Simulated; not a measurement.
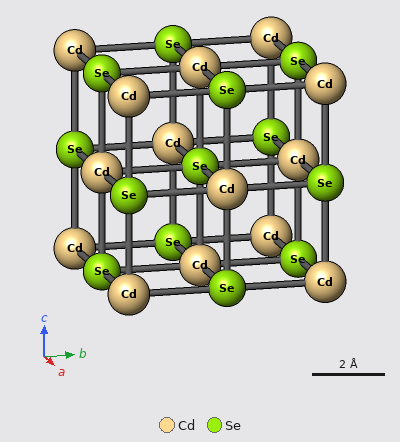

*The structure as given in the input (ball-and-stick view of the cell 4 times as large as that of the calculation, set on its symmetry axes, seen slightly off an axis).*

Near neighbours in the crystal (not all of them lie inside the picture): Cd has 6 Se at 2.84 Å; Se has 6 Cd at 2.84 Å.

Run report: CdSe, single-point calculation

- system: CdSe (Fm-3m, 2 atoms in the cell)
- method: DFT, PBEsol, plane waves, PAW, no spin polarisation

The structure was built on a prototype by a generator. The geometry comes from this level: r2SCAN. It belongs to a series of runs on one base structure; here: scf.occupations = methfessel_paxton 0.2.

### Input
```yaml
crystal:
  lattice:
    - [0.0, 2.8429458735, 2.8429458735]
    - [2.8429458735, 0.0, 2.8429458735]
    - [2.8429458735, 2.8429458735, 0.0]
  atoms:
    - { symbol: Cd, position: [0.0, 0.0, 0.0] }
    - { symbol: Se, position: [0.5, 0.5, 0.5] }
kpoints:
  mp_grid: { grid: [6, 6, 6] }
hamiltonian:
  xc: pbesol
scf:
  occupations: { method: methfessel_paxton, width: 0.2 }
  n_extra_bands: 4
output:
  forces: true
  stress: true
  eigenvalues: true
```

Run on 4 threads of Arm Neoverse N1, 54 GiB of memory available, shared host.

Command:
```bash
dft run input.yaml --threads 4 --pin off --max-ram 3686MiB --backend cpu --events-out ev --progress --plain --runs-dir out
```

### Log
```
scf.n_extra_bands = 4 over 18 filled bands (N_el = 36.0): the run solves 22 bands
Engine: dft, aarch64-unknown-linux-gnu
Pseudopotentials: kind: paw
Pseudopotential: Cd, paw, valence charge 20, recommended cutoff 420 eV (normal), Cd.paw
Pseudopotential: Se, paw, valence charge 16, recommended cutoff 420 eV (normal), Se.paw
Functional definition: PBEsol
  exchange = pbesol_x
  correlation = pbesol_c
Crystal: 2 atoms, lattice volume = 45.955 Å³
Basis set: ecut = 420 eV, 893 PW (Γ), exchange–correlation on 54×54×54 points (8 copies of the dense FFT grid, shifted against one another)
Bands: 22, of which v1, the nominal top of the filled ones, is band 18 counted from 1 (17 counted from 0)
Symmetry: 48 space group operations
Space group: Fm-3m (ITA 225), of the structure as read, at distance tolerance 3.6e-5 Å
k-points: 16 of 216
Non-local potential: Cd, projectors of the file, l = 0: 3, l = 1: 2, l = 2: 2, l = 3: 1
Non-local potential: Se, projectors of the file, l = 0: 2, l = 1: 2, l = 2: 3, l = 3: 1
PAW form: soft (Blöchl's): semilocal exchange-correlation on the pseudo side does not see the compensation charge
PAW frozen core: Cd, regenerated for the run's functional, and the local potential with it (the file was generated under x = pbe(κ = 0.804, μ = 0.2195149727645171), c = pbe(β = 0.06672455060314922))
PAW frozen core: Se, regenerated for the run's functional, and the local potential with it (the file was generated under x = pbe(κ = 0.804, μ = 0.2195149727645171), c = pbe(β = 0.06672455060314922))
PAW one-centre angular grid: Cd, 590 points (default); XC on 64 Gauss nodes
PAW one-centre angular grid: Se, 590 points (default); XC on 64 Gauss nodes
Initial density: superposition of atomic densities (neutral atoms: chi_scale 0, normalization atom), corrected by the library's trained network
Initial wavefunctions: pseudopotential atomic-orbital guess
Functional: x = pbesol(κ = 0.804, μ = 0.12345679012345678), c = pbesol(β = 0.046)
SCF iter   1: F=—  HF=-13609.212431 eV  |F-HF|=—  |Δ(HF+E_count)|=         —  Δρ=4.16e-3  dr2=8.34e-3  ethr=1.77e-3  ⟨swp⟩=4.8  Hψ=1364  notcnv=0
preconditioner: auto → Kerker (q_TF=auto, 2.620 Å⁻¹)  [metal: Δε(μ)=0.109 eV  Ē_g=12.185 eV  σ=0.200 eV  W_gap=0.44  n_scr=14 (ndim 8)  ℏωp=23.2 eV  f_vac=0.033  D(μ)=0.81/eV (n_scr^D=0)]
SCF iter   2: F=—  HF=-13609.210774 eV  |F-HF|=—  |Δ(HF+E_count)|=   1.66e-3  S|Δr|=    0.00e0  Δρ=1.87e-3  dr2=2.21e-3  ethr=2.32e-5  ⟨swp⟩=2.8  Hψ=719  notcnv=0
SCF iter   3: F=—  HF=-13609.210295 eV  |F-HF|=—  |Δ(HF+E_count)|=   4.78e-4  S|Δr|=    0.00e0  Δρ=7.45e-4  dr2=4.10e-4  ethr=6.15e-6  ⟨swp⟩=2.0  Hψ=463  notcnv=0
SCF iter   4: F=—  HF=-13609.210257 eV  |F-HF|=—  |Δ(HF+E_count)|=   3.83e-5  S|Δr|=    0.00e0  Δρ=2.19e-4  dr2=2.23e-5  ethr=1.14e-6  ⟨swp⟩=2.0  Hψ=490  notcnv=0
SCF iter   5: F=—  HF=-13609.210245 eV  |F-HF|=—  |Δ(HF+E_count)|=   1.23e-5  S|Δr|=    0.00e0  Δρ=1.06e-4  dr2=5.38e-6  ethr=6.19e-8  ⟨swp⟩=2.1  Hψ=567  notcnv=0
SCF iter   6: F=—  HF=-13609.210248 eV  |F-HF|=—  |Δ(HF+E_count)|=   3.35e-6  S|Δr|=    0.00e0  Δρ=2.80e-5  dr2=4.59e-7  ethr=1.50e-8  ⟨swp⟩=2.0  Hψ=577  notcnv=0
SCF iter   7: F=-13609.210248 eV  HF=-13609.210248 eV  |F-HF|=3.18e-9  |Δ(HF+E_count)|=   2.03e-7  S|Δr|=    0.00e0  Δρ=5.05e-6  dr2=6.47e-9  ethr=2.78e-10  ⟨swp⟩=5.0  Hψ=1451  notcnv=0
SCF 1 converged in 7 iterations: F = -13609.210248 eV  dr2 = 6.47e-9
  greatest PAW one-centre occupation: 1.000 electrons in one spin orbital (limit 2), on the Cd atom at site 0 (counted from 0), in its partial waves of l = 0
SCF converged after 7 iterations
Stability not checked: this state was not tested for a lower state beside it, because cold or Methfessel-Paxton smearing, or corrected tetrahedra, fill the levels in a way that the test cannot read (fill_not_monotonic; see scf.lower_state_search)
Free energy (F): -13609.210248 eV
Harris-Foulkes:  -13609.210248 eV  (|F-HF|=3.18e-9)
Internal energy: -13609.210591 eV  (E = F + TS)
E sigma→0 (E₀):  -13609.210334 eV
Entropy (-TS):   0.000342 eV (0.171 meV/atom)
Fermi energy:    10.455735 eV
--- Per-component energies (eV) ---
  E_band       = -792.334947
  E_kinetic    = 623.168491
  E_local      = -5433.300783  (includes V_loc(G=0)·N_el)
  E_nonlocal   = -555.410565
  E_hartree    = 2607.496974
  E_xc         = -278.416672
  E_vxc        = -318.651310  (∫ρ·V_xc dr)
  E_paw        = -5882.476291  (= ΣΔE_a)
  E_vpaw       = -323.132925  (= ΣTr[D̂ρ^β])
  E_aug_tail   = -0.000488  (compensation charges beyond the density's cutoff)
  E_ewald      = -4691.621666
  E_core_change = 1.350410  (= ΣΔE_core)
  E_smearing   = 0.000342  (= −TS)
  E_closure    = -0.000000  (closes the sum)
  Σ components = -13609.210248   (vs F -13609.210248, Δ=0.00e0)
--- Forces (eV/Å), atoms counted from 1 ---
  atom   1  Cd    -0.00000000     0.00000000    -0.00000000
  atom   2  Se     0.00000000    -0.00000000     0.00000000
  max |Σ_I F_I| component: 1.59e-29 eV/Å
--- Stress (GPa, compression-positive) ---
       -1.984410      -0.000000       0.000000
       -0.000000      -1.984410      -0.000000
        0.000000       0.000000      -1.984410
  P = ⅓ Tr σ = -1.9844 GPa (-19.844 kbar)
--- Band table (eV; the first three rows and the last of 16) ---
  k-point 0: bands = ["-91.4022", "-52.5019", "-52.5019", "-52.5019", "-36.4456", "-36.4456", "-36.4423", "-36.4423", "-36.4423", "-2.6917", "2.4897", "2.4897", "2.5087", "2.5087", "2.5087", "9.7460", "9.7460", "9.7460", "10.5219", "19.0478", "19.0478", "19.0478"]
  k-point 1: bands = ["-91.4022", "-52.5021", "-52.5019", "-52.5019", "-36.4456", "-36.4456", "-36.4423", "-36.4423", "-36.4423", "-2.4846", "2.4275", "2.4275", "2.4879", "2.5448", "2.5448", "7.7614", "9.8861", "9.8861", "12.4297", "17.2563", "18.0483", "18.0483"]
  k-point 2: bands = ["-91.4022", "-52.5025", "-52.5020", "-52.5020", "-36.4455", "-36.4455", "-36.4422", "-36.4422", "-36.4422", "-1.9993", "2.3037", "2.3037", "2.4060", "2.6227", "2.6227", "5.9803", "10.2021", "10.2021", "13.4024", "16.2995", "16.2995", "16.4754"]
  k-point 15: bands = ["-91.4022", "-52.5025", "-52.5023", "-52.5022", "-36.4456", "-36.4454", "-36.4423", "-36.4421", "-36.4420", "-1.7582", "2.4338", "2.4438", "2.6033", "2.7188", "3.1196", "6.5910", "7.3950", "7.6345", "12.2771", "16.7391", "17.5537", "18.8989"]
```

### Results in brief

- outcome: converged
- space group (tolerance 0.01 Å): Fm-3m (225)
- electrons treated: 36
- free energy: −13609.2102 eV
- Fermi energy: 10.456 eV
- band gap: none (metallic)
- pressure: −1.98 GPa
- largest force (length of the vector): under 0.001 eV/Å
- wall time: 0.92 s (CPU time 2.2 s)
- peak memory: 0.38 GiB

### Remarks

Settings chosen away from the usual ones: scf.occupations = methfessel_paxton 0.2.
